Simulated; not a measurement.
**Si: density, localisation and related maps**

```yaml
crystal:
  lattice:
    - [5.40196, 0.00000, 0.00000]
    - [0.00000, 5.40196, 0.00000]
    - [0.00000, 0.00000, 5.40196]
  atoms:
    - { symbol: Si, position: [0.50000, 0.00000, 0.00000] }
    - { symbol: Si, position: [0.00000, 0.50000, 0.00000] }
    - { symbol: Si, position: [0.00000, 0.00000, 0.50000] }
    - { symbol: Si, position: [0.50000, 0.50000, 0.50000] }
    - { symbol: Si, position: [0.75000, 0.25000, 0.25000] }
    - { symbol: Si, position: [0.25000, 0.75000, 0.25000] }
    - { symbol: Si, position: [0.25000, 0.25000, 0.75000] }
    - { symbol: Si, position: [0.75000, 0.75000, 0.75000] }
```

Space group Fd-3m; a generated structure, not necessarily the stable one.

Theory: DFT LDA, scalar-relativistic, plane waves, PAW.

The density is the valence pseudo-density of a PAW calculation; it isn't the true density close to the nuclei.

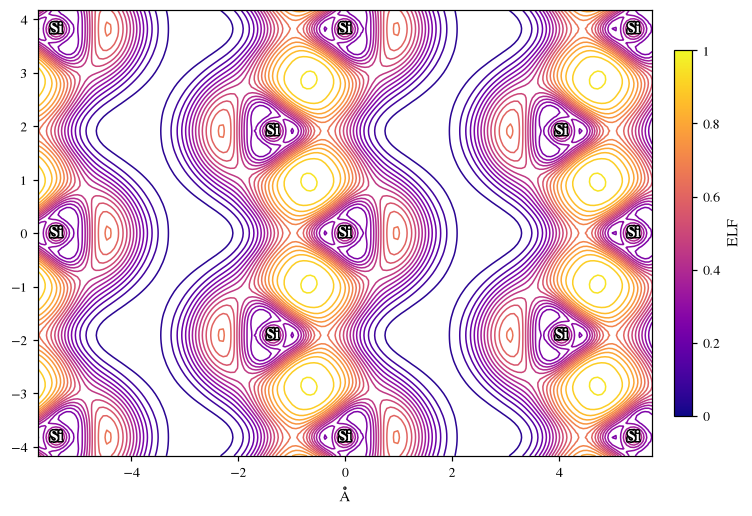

Figure 1. Electron localisation function on the (110) plane of the conventional cell.

Q: Interpret the plot.

A: The section cuts through Si sites.
Si–Si (2.34 Å): the ELF peaks at about 0.95 between the atoms (a covalent bond).

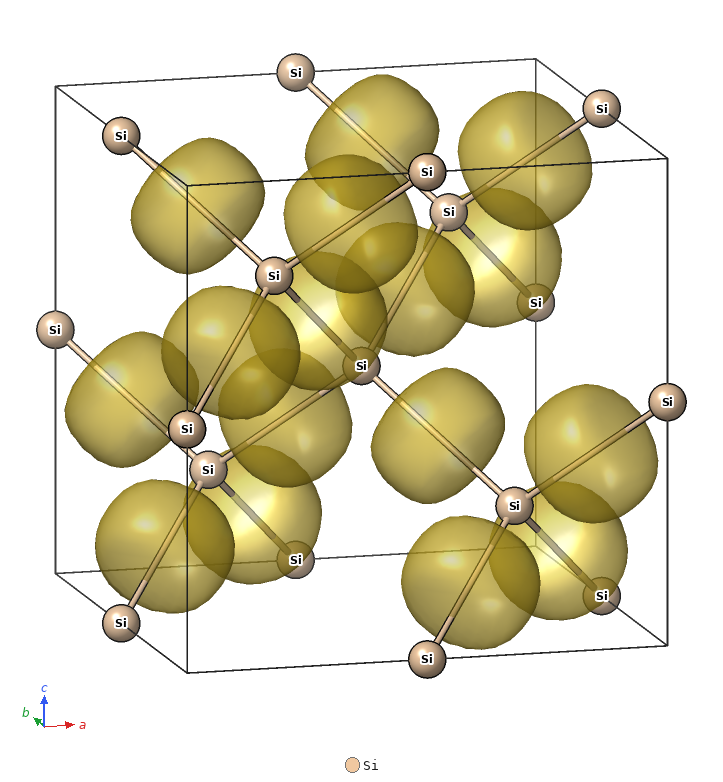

Figure 2. Isosurface of the electron localisation function at 0.75 (yellow), seen slightly off an axis. Only the valence region is drawn (cores and ρ < 0.01 e/Å³ removed). Sticks mark near contacts.

Q: Describe the localisation domains.

A: At this value the surface marks out 16 regions between bonded Si–Si atoms (shared pairs), counted in one cell of 8 atoms. Any copies at cell faces, edges or corners count once.

Q: Does the calculation give a band gap?

A: It is gapped, with a Kohn–Sham gap of 0.45 eV on the k-point mesh, an upper bound to the gap of this method.

The LDA cell relaxation behind this (2 atoms in its input) needed 5 s of wall time on 4 threads of Intel Xeon Platinum 8259CL (Skylake/Cascade Lake), with a peak memory of 0.37 GiB. Launch command: `dft run input.yaml --threads 4 --pin off --max-ram 14336MiB --backend cpu --events-out ev --progress --plain --runs-dir out`. The host was shared, and the program was a development build.
